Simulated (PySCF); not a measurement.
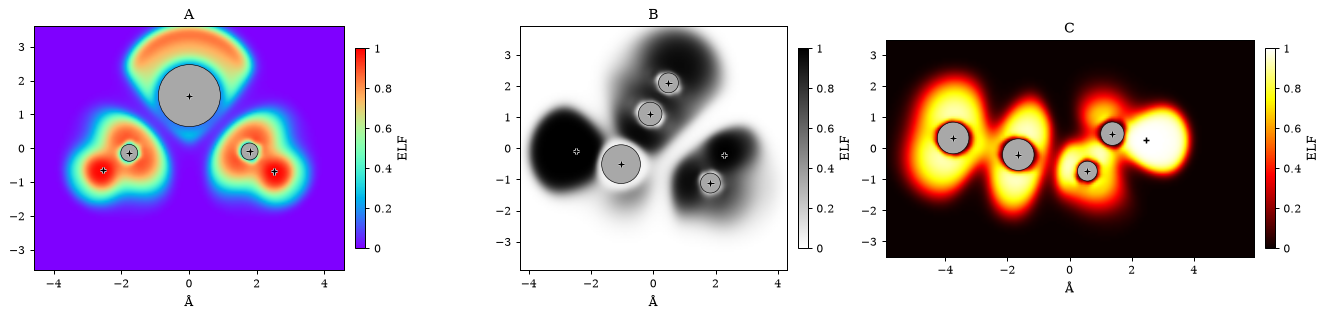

The ELF of 3 systems, each on a plane through atoms (crosses mark nuclei in the plane; grey discs cover the cores).

The calculation used wB97M-D3(BJ)/def2-TZVPD, SCF density, gas phase in PySCF.

System 1: Cl$_{2}$···CH$_{5}$N, the plane of atoms N4, C3 and H5. Geometry: PBE0-D3(BJ)/def2-SVPD.

```yaml
atoms:
  - { symbol: Cl, position_ang: [-0.2409, 0.8966, 0.0179] }
  - { symbol: Cl, position_ang: [-1.6220, -0.7576, -0.1733] }
  - { symbol: C, position_ang: [-4.4688, -1.9825, -0.3447] }
  - { symbol: N, position_ang: [-3.1092, -2.4836, -0.3731] }
  - { symbol: H, position_ang: [-5.2245, -2.7797, -0.4354] }
  - { symbol: H, position_ang: [-4.6058, -1.2691, -1.1665] }
  - { symbol: H, position_ang: [-4.6333, -1.4437, 0.5964] }
  - { symbol: H, position_ang: [-2.8590, -2.9373, -1.2457] }
  - { symbol: H, position_ang: [-2.8848, -3.0998, 0.4012] }
```

System 2: Ga···HF···HF (SMILES [Ga+].F.F) (charge +1), the molecular plane. Geometry: PBE0-D3(BJ)/def2-SVPD.

```xyz
5

Ga   -0.1384   -0.2186    0.2168
F    -1.8224   -0.7328   -1.4523
H    -2.4763   -0.9776   -2.0647
F     0.5103    1.8839   -0.8628
H     0.8547    2.7029   -1.1347
```

System 3: CH$_{3}$NSi···NH$_{3}$ (SMILES N#C[SiH3].N), the plane of atoms C2, Si1 and H5. Geometry: PBE0-D3(BJ)/def2-SVPD.

```xyz
10

Si   -0.3534    0.4146    0.2800
C    -0.2986   -0.2155   -1.4742
N    -0.2730   -0.5968   -2.5683
H    -1.1829    1.6415    0.3512
H     1.0656    0.7808    0.5746
H    -0.7675   -0.6726    1.1999
N    -3.0764   -0.3507   -0.5045
H    -3.3969   -1.2250   -0.0982
H    -3.8021    0.3431   -0.3460
H    -2.9992   -0.4929   -1.5082
```

Q: Match each panel to its system.

A: Panel A is system 2, Ga···HF···HF: the plane holds Ga, F and H. Ga1···F2 (2.43 Å): the ELF dips to about 0.05 between them. Panel B is system 3, CH$_{3}$NSi···NH$_{3}$: the plane holds Si, C, N and H. Si1···N7 (2.94 Å): the ELF is about 0.10 at the midpoint. Panel C is system 1, Cl$_{2}$···CH$_{5}$N: the plane holds Cl, C, N and H. N4···Cl2 (2.29 Å): the ELF peaks at about 0.95 in the valence shell of N, 0.6 Å from its nucleus, and is about 0.30 at the midpoint.

Timing: 3 timed runs behind this (inputs of 5 to 10 atoms) took 28 to 42 s of wall time each, on one thread of Arm Neoverse V1 or Arm Neoverse V2. The hosts were shared with other jobs, which can slow a run.
